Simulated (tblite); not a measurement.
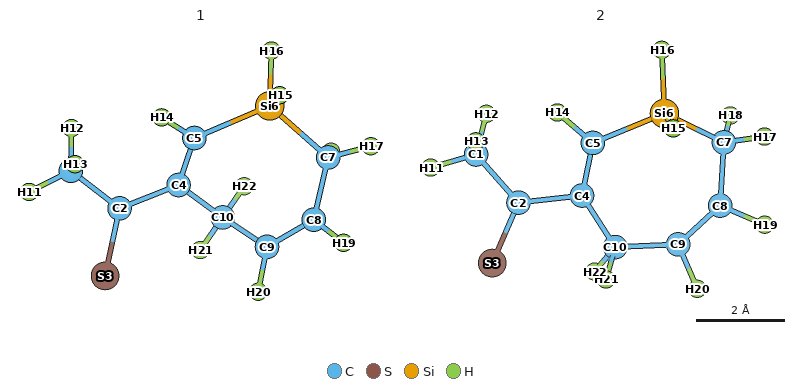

Two geometries of C₈H₁₂SSi, drawn at one scale. One is the start of a relaxation, the other its converged end. The picture is a ball-and-stick view, seen at a tilt.

Computed with GFN2-xTB geometry optimisation, gas phase in tblite 0.8.0. 

### Which geometry has the lower energy?

Structure 1 is the relaxed one. The largest move after the best rigid fit is that of H22, 2.31 Å. Largest moves by element: H 2.31 Å, C 1.01 Å, S 0.50 Å, Si 0.39 Å. Some distances before and after: C4–C10 1.444 → 1.510 Å, C9–C10 1.446 → 1.502 Å, Si6–C7 1.854 → 1.909 Å, C10–H21 1.145 → 1.090 Å. Bond angles that change, for instance: C5–C4–C10 137.1° → 120.9°, C8–C9–C10 139.0° → 123.1°, C7–C8–C9 136.1° → 123.4°. Among other motions, torsion angles change about C4–C10 by about 90°, C9–C10 by about 90°, C5–Si6 by about 45°. The energy falls by 23.9 kcal/mol in 194 geometry steps.

The GFN2-xTB geometry optimisation behind this (22 atoms in its input) took 1.9 s of wall time on one thread of Arm Neoverse V2, with a peak memory of 0.24 GiB. The host was shared with other jobs.
